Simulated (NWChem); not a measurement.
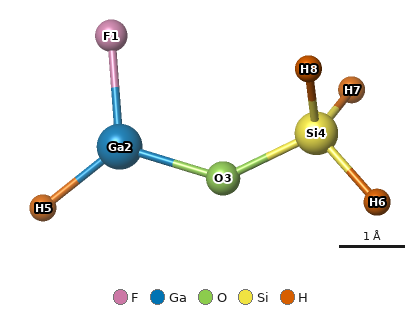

Figure 1. The structure (ball-and-stick view, seen at a tilt; atoms are numbered from 1 in the order of the input). Sticks mark near contacts. Bond lengths as drawn: F–Ga 1.75 Å, Ga–H 1.54 Å, Ga–O 1.76 Å, H–Si 1.49 Å and O–Si 1.64 Å.

## GaSiH$_{4}$OF: energy and gradient calculation

GaSiH$_{4}$OF, SMILES [F][GaH][O][SiH3], computed with PBE0/def2-SVP, RKS (NWChem 7.3.0).

The geometry comes from this level: PBE0-D4/def2-TZVP.

### Input
```python
from ase import Atoms
from ase.calculators.nwchem import NWChem

atoms = Atoms(['F', 'Ga', 'O', 'Si', 'H', 'H', 'H', 'H'], positions=[
    [0.857100, 1.472000, 1.846200],
    [1.323900, 1.220200, 0.177500],
    [0.322200, 0.024800, -0.644000],
    [-0.952800, -0.945800, -0.299100],
    [2.493100, 1.984200, -0.463100],
    [-1.287500, -1.717200, -1.523200],
    [-0.618600, -1.894300, 0.796900],
    [-2.137300, -0.143800, 0.108800],
])

calc = NWChem(
    label='a',
    theory='dft',
    memory='2200 mb',
    basis='def2-SVP',
    basispar='spherical bse',
    dft={'xc': 'pbe0', 'mult': '1', 'grid': 'fine', 'convergence': 'energy 1e-08', 'iterations': '100', 'mulliken': None},
)
atoms.calc = calc

forces = atoms.get_forces()
print(f"energy = {atoms.get_potential_energy():.6f} eV")
print("forces (eV/A):")
for s, f in zip(atoms.symbols, forces):
    print(f"{s:2s} {f[0]:10.5f} {f[1]:10.5f} {f[2]:10.5f}")
print("dipole (e A):", atoms.get_dipole_moment().round(4))
```

### File a.nwi
```
title "a"

permanent_dir a

scratch_dir a

start a

geometry units angstrom nocenter noautosym noautoz
  F  8.5709999999999997e-01 1.4720000000000000e+00 1.8462000000000001e+00
  Ga 1.3239000000000001e+00 1.2202000000000000e+00 1.7749999999999999e-01
  O  3.2219999999999999e-01 2.4799999999999999e-02 -6.4400000000000002e-01
  Si -9.5279999999999998e-01 -9.4579999999999997e-01 -2.9909999999999998e-01
  H  2.4931000000000001e+00 1.9842000000000000e+00 -4.6310000000000001e-01
  H  -1.2875000000000001e+00 -1.7172000000000001e+00 -1.5232000000000001e+00
  H  -6.1860000000000004e-01 -1.8943000000000001e+00 7.9690000000000005e-01
  H  -2.1373000000000002e+00 -1.4380000000000001e-01 1.0879999999999999e-01
end

memory 2200 mb

basis spherical bse noprint
   * library def2-SVP
end

dft
  xc pbe0
  mult 1
  grid fine
  convergence energy 1e-08
  iterations 100
  mulliken
end

task dft gradient
```

Machine: 1 thread of Intel Xeon (Sapphire Rapids), 16 GiB of memory available, shared host.

Command:
```bash
export ASE_NWCHEM_COMMAND="nwchem PREFIX.nwi > PREFIX.nwo"
python run.py
```

### Log
```
energy = -65059.178371 eV
forces (eV/A):
F    -0.00658   -0.00247    0.00720
Ga    0.06767    0.07981    0.05651
O     0.54579    0.41230   -0.15730
Si   -0.47211   -0.38078    0.07220
H     0.04330    0.02571   -0.03106
H    -0.05754   -0.08968   -0.10032
H     0.01594   -0.11030    0.11087
H    -0.13642    0.06546    0.04191
dipole (e A): [ 0.2273  0.1    -0.2485]
```

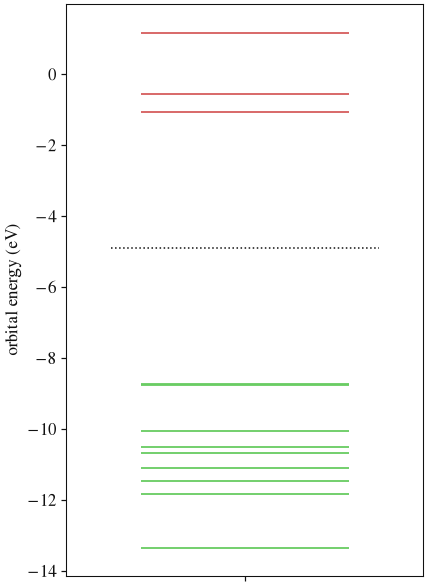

Figure 2. Orbital energies near the frontier; the dotted line parts filled from empty levels, and levels within 0.02 eV of each other stand side by side. Highest filled −8.74 eV, lowest empty −1.06 eV, 7.68 eV apart.

### Results in brief

| quantity | value |
| --- | --- |
| outcome | converged |
| total energy | −2390.880726 hartree |
| basis functions | 98 |
| largest force | 0.702 eV/Å |
| HOMO | −8.74 eV |
| LUMO | −1.06 eV |
| dipole moment | 1.69 D |
| wall time | 29 s |
| peak memory | 0.13 GiB |
